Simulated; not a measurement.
# F₂GaH₂NO: what the fields show

```csv
atom,x (Å),y (Å),z (Å)
F,-0.3905,-2.7983,1.7649
F,1.1619,-2.4496,-0.7825
Ga,0.3428,-1.7577,0.5931
N,1.0431,0.7699,-0.2799
O,0.4180,0.0109,0.7358
H,1.7272,0.1807,-0.7613
H,0.3170,0.9717,-0.9708
```

Geometry: PBE0-D3(BJ)/def2-SVP.

All numbers below come from an electronic-structure code, isolated molecule in a Gaussian basis; Kohn-Sham density functional theory, functional PBE0.

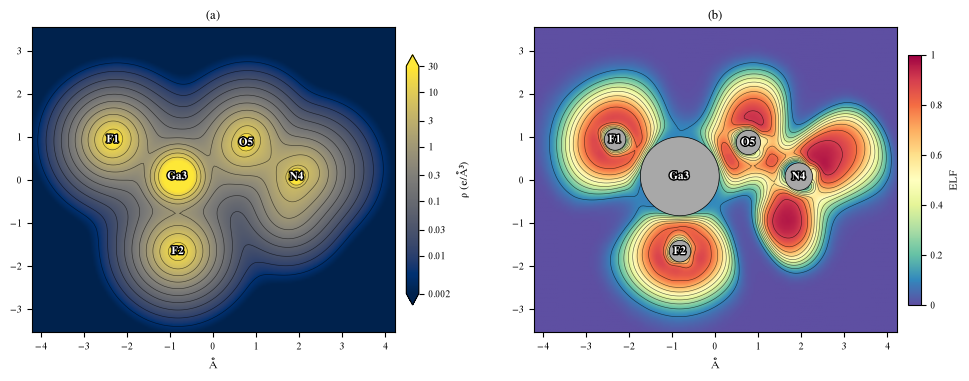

Figure 1. (a) total electron density; (b) electron localisation function on the plane of atoms Ga3, O5 and N4. Grey discs cover the atomic cores in the ELF map.

What do the fields say about this system?

The plane passes through F, Ga, N and O nuclei.
N–O (1.41 Å): ρ at the midpoint is about 2.1 e/Å³; the ELF peaks at about 0.85 between the atoms (a covalent bond).
Ga–F (1.73 Å): ρ at the midpoint is about 0.96 e/Å³; the ELF peaks at about 0.80 in the valence shell of F, 0.5 Å from its nucleus, and is about 0.20 at the midpoint.
Ga–O (1.78 Å): ρ is about 0.96 e/Å³ halfway; the ELF peaks at about 0.85 in the valence shell of O, 0.6 Å from its nucleus, and is about 0.25 at the midpoint.
The ELF also peaks beside F2, N4, F1 and O5, away from the bonds: lone-pair regions.

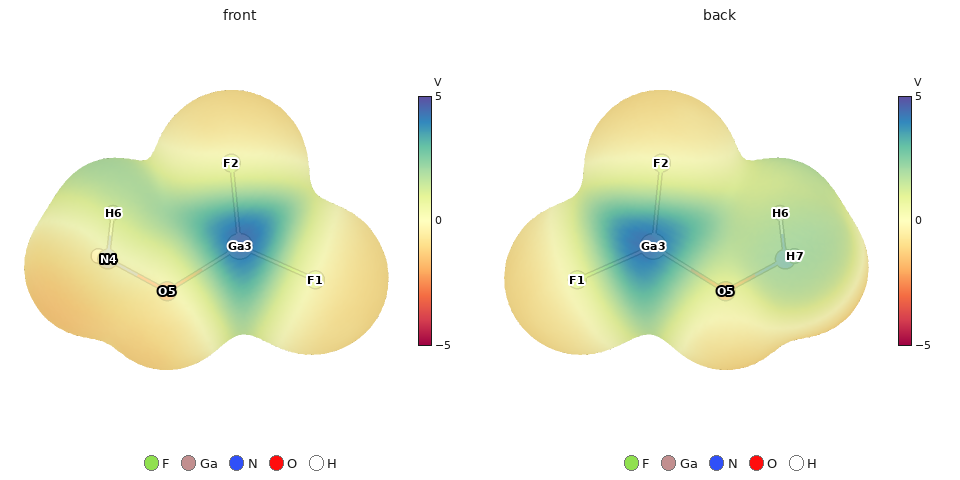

Figure 2. The electrostatic potential painted on the density surface at 0.002 e/bohr³, seen from the front and from behind; the colour scale runs from red (negative) to blue (positive).

Which sites attract a positive test charge, and which a negative one?

A positive charge is drawn to the negative regions and a negative charge to the positive ones. The most negative region (about −1.5 V) lies over N4, the most positive (about +4.2 V) over Ga3. N4 is a likely acceptor of a hydrogen bond.

How polar is the molecule by this calculation?

Its dipole moment is 1.63 D.

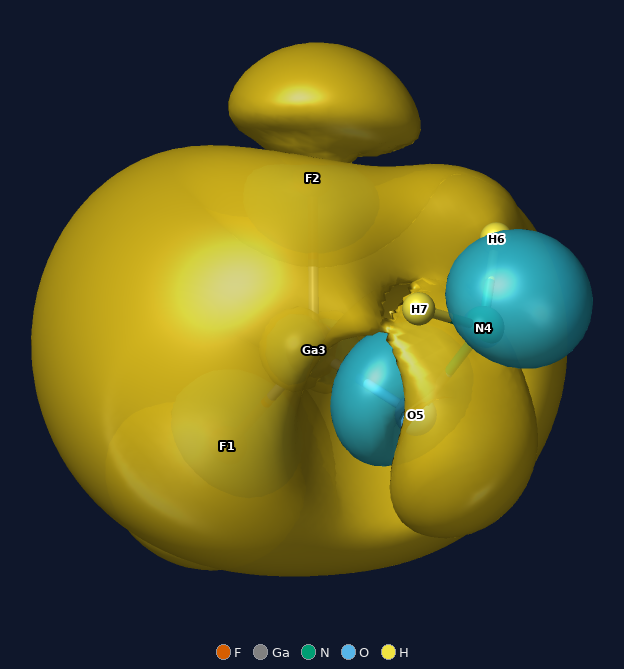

Figure 3. The LUMO at ±0.05 Å⁻³ᐟ² (yellow and cyan are the two phases), seen at an oblique angle.

Where does this orbital lie, and at what energy?

By Hirshfeld shares it lies mainly on Ga3 (about 60 %), O5 (about 10 %), F1 (about 10 %) and F2 (about 10 %). Its energy is −2.19 eV.

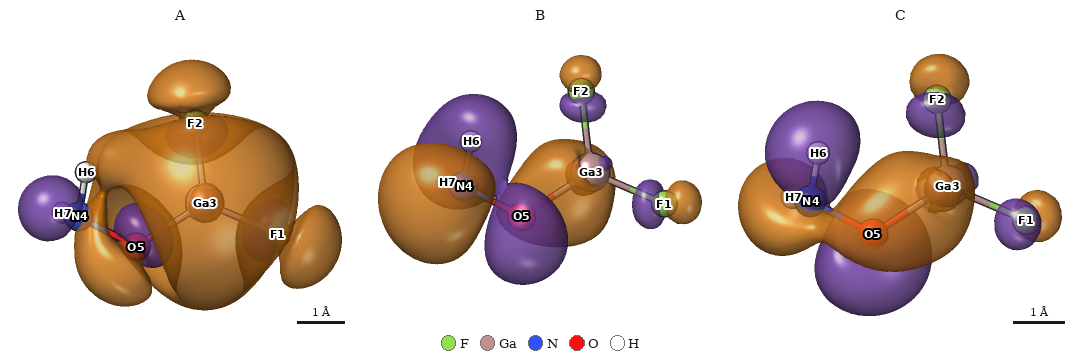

Figure 4. Three frontier orbitals at ±0.05 Å⁻³ᐟ² (orange and purple are the two phases), in no order.

Which picture is the HOMO−1, the HOMO and the LUMO?

C is the HOMO−1 (−9.51 eV). It lies mainly on O5 (about 65 %), N4 (about 15 %) and Ga3 (about 10 %); largely a lone pair of O5. B is the HOMO (−7.48 eV). By Hirshfeld shares it lies mainly on N4 (about 55 %), O5 (about 25 %) and Ga3 (about 5 %); π-antibonding (π*) across N4–O5. A is the LUMO (−2.19 eV). It lies mainly on Ga3 (about 60 %), O5 (about 10 %), F1 (about 10 %) and F2 (about 10 %).

What is the HOMO–LUMO gap?

5.29 eV between the orbital energies.

The run behind this (7 atoms in its input) took 42 s of wall time on one thread of AMD EPYC (Zen 3). The command was `dft run input.yaml --threads 1 --pin off --max-ram 2610MiB --events-out events.jsonl --progress --plain --runs-dir runs`. The host was shared, and the program was a development build.
